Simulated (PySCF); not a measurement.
# Run report: HfH₃S₃ (charge −1), core-level calculation

HfH₃S₃, charge −1, computed with delta-SCF UKS SCAN, pcX-2 on the ionised atom, pcseg-1 elsewhere, spin-free X2C (PySCF 2.14.0).

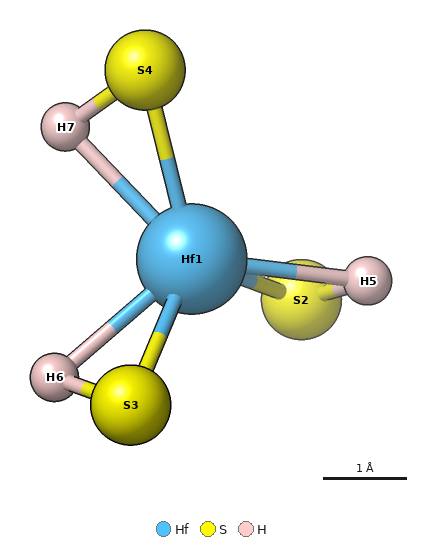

Fig. 1: The structure (ball-and-stick view, seen at a tilt; atoms are numbered from 1 in the order of the input). Sticks mark near contacts.

**The input**
```
{"job": {"kind": "xps", "holes": 2}, "charge": -1, "multiplicity": 1}
Hf    -0.138757    -0.105552     0.045926
S     -1.598264     1.306711    -1.278784
S      0.178091     0.306907     2.396767
S      0.987834    -1.952580    -1.003863
H     -2.284193     0.215573    -0.706777
H      1.124586     0.959485     1.545051
H      1.728374    -0.730812    -0.998705
```

The first line tells a small driver script what to run in PySCF; the rest is the geometry in Å.

Run on 1 CPU thread, shared host.

Command:
```bash
OMP_NUM_THREADS=1 python <driver script> task.json out
```

**What the program printed**
```
ground state, core basis on atom 1 (S), 177 functions
  cycle   1  E = -16279.41287902  |g| = 5.43e-01
  cycle   2  E = -16279.29286050  |g| = 8.68e-01
  cycle   3  E = -16279.45495823  |g| = 3.19e-01
  cycle   4  E = -16279.49416657  |g| = 5.78e-02
  cycle   5  E = -16279.49469833  |g| = 3.30e-02
  cycle   6  E = -16279.49499775  |g| = 1.23e-02
  cycle   7  E = -16279.49504996  |g| = 2.65e-03
  cycle   8  E = -16279.49503980  |g| = 1.72e-03
  cycle   9  E = -16279.49503842  |g| = 5.88e-04
  cycle  10  E = -16279.49504063  |g| = 2.01e-04
  E(ground) = -16279.79616931 Eh
hole in S 2p of atom 1
  cycle   1  E = -16272.96423913  |g| = 1.53e+00
  cycle   2  E = -16271.97380019  |g| = 1.69e+00
  cycle   3  E = -16272.99835779  |g| = 7.57e-01
  cycle   4  E = -16273.42039865  |g| = 1.81e-01
  cycle   5  E = -16273.43195934  |g| = 1.17e-01
  cycle   6  E = -16273.43754829  |g| = 5.51e-02
  cycle   7  E = -16273.43897569  |g| = 3.69e-02
  cycle   8  E = -16273.44006889  |g| = 1.49e-02
  cycle   9  E = -16273.44049362  |g| = 8.21e-03
  cycle  10  E = -16273.44073279  |g| = 7.85e-03
  cycle  11  E = -16273.44127749  |g| = 6.18e-03
  cycle  12  E = -16273.44152766  |g| = 7.57e-03
  cycle  13  E = -16273.44155984  |g| = 2.79e-03
  cycle  14  E = -16273.44157332  |g| = 2.22e-03
  cycle  15  E = -16273.44159415  |g| = 1.09e-03
  cycle  16  E = -16273.44158985  |g| = 5.83e-04
  cycle  17  E = -16273.44159019  |g| = 7.86e-04
  cycle  18  E = -16273.44159695  |g| = 2.57e-04
  E(ion) = -16273.74916680 Eh   <S^2> = 1.0641   hole on atom = 1.001   binding energy = 164.547 eV
  2p3/2 = 163.979 eV   2p1/2 = 165.218 eV
```

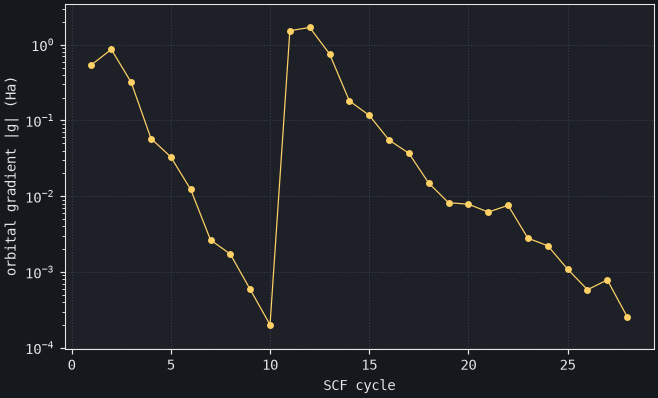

Fig. 2: Convergence of the self-consistent field: orbital gradient |g| against the SCF cycle. All cycles printed in the log are drawn one after another.

**Summary**

```csv
quantity,value
outcome,converged
wall time,9.5 s
peak memory,0.44 GiB
```

**Notes**

The core-hole state is spin-contaminated.

Hardware: one thread of Intel Xeon 6975P-C. The machine was shared with other jobs.
